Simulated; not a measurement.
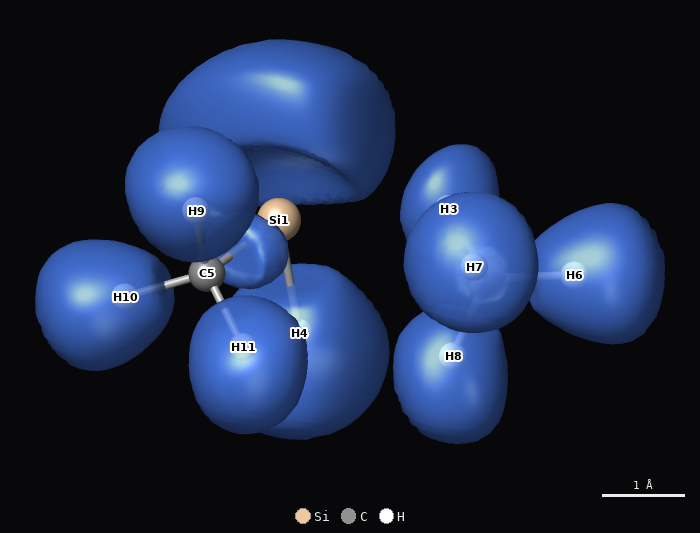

*CH4Si···CH4. Isosurface of the ELF at 0.85 (blue), seen from one side. Only the valence region is drawn (cores and ρ < 0.01 e/Å³ removed).*

The product side of a reaction path; geometry: PBE0-D4/def2-TZVP.

Method: RKS PBE0-D4/def2-TZVPP.

```xyz
11

Si   -1.4775    0.6128   -0.2659
C     0.4491   -1.6637   -0.3189
H    -0.3595   -1.2195   -0.9282
H    -1.6547    0.1043    1.1645
C     0.0289    1.7030    0.1138
H     0.3829   -2.7424   -0.4556
H     1.4021   -1.2874   -0.6860
H     0.3289   -1.4214    0.7351
H     0.5296    2.0684   -0.7844
H    -0.3916    2.5800    0.6308
H     0.7618    1.2657    0.7949
```

Identify the bonds, lone pairs and shells in this picture.

Answer. The ELF exceeds this value in one region between bonded C–Si atoms (shared pairs), eight regions around hydrogen nuclei and one lobe on Si, pointing away from the bonds (lone pairs). Along the contacts the grid gives the following. Si1···H3 (2.25 Å): the ELF climbs to about 1 towards the hydrogen, whose own shell it is. C–Si (1.90 Å): the ELF peaks at about 0.95 between the atoms, as expected for a covalent bond.

The PBE0-D4/def2-TZVPP run behind this (11 atoms in its input) took 2.5 s (wall time) on 2 threads of Arm Neoverse V2. The command was `dft run in.yaml --threads 2 --pin off --events-out ev --progress --plain --max-ram 4352MiB`. The host was shared, and the program was a development build.
